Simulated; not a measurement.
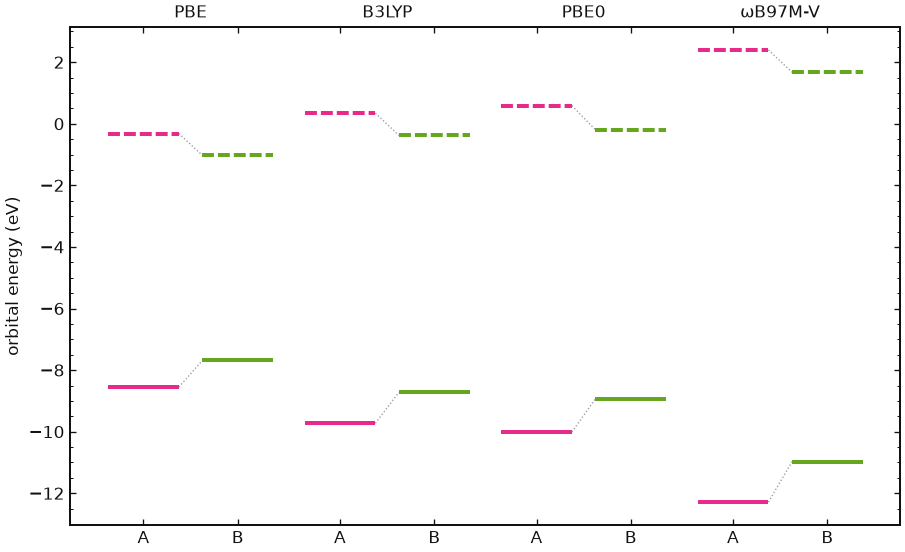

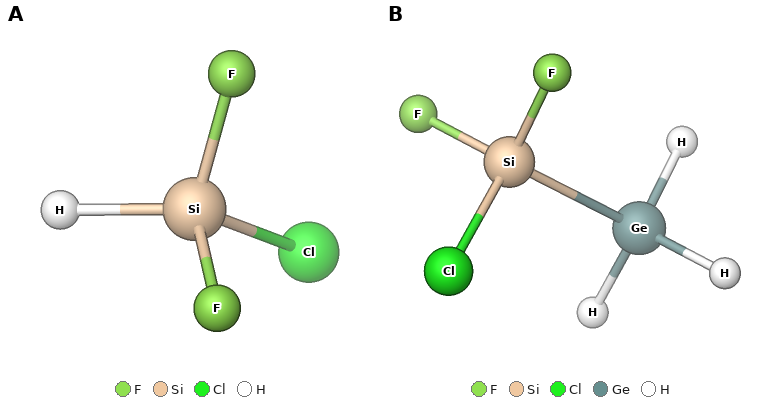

One change: A, SiHClF₂ (SMILES F[SiH](F)Cl), becomes B, GeSiH₃ClF₂ (SMILES F[Si](F)(Cl)[GeH3]). H on Si is replaced by GeH₃. HOMO (solid) and LUMO (dashed) computed in def2-TZVPP at PBE0-D4/def2-TZVP geometries, both minima by their frequencies, gas phase. Empty levels above zero depend strongly on the basis.

**What does the change do to HOMO and LUMO?**

PBE: the HOMO rises by 0.87 eV, the LUMO falls by 0.71 eV, and the separation goes from 8.23 to 6.66 eV. B3LYP: the HOMO rises by 1.01 eV, the LUMO falls by 0.72 eV, and the separation goes from 10.07 to 8.34 eV. PBE0: the HOMO rises by 1.09 eV, the LUMO falls by 0.79 eV, and the separation goes from 10.60 to 8.73 eV. ωB97M-V: the HOMO rises by 1.31 eV, the LUMO falls by 0.72 eV, and the separation goes from 14.68 to 12.65 eV.

**Do the functionals agree on the effect?**

They agree on the direction for both levels; the HOMO shift lies between 0.87 and 1.31 eV and the LUMO shift between −0.79 and −0.71 eV, while the separations themselves differ by up to 6.5 eV between functionals.
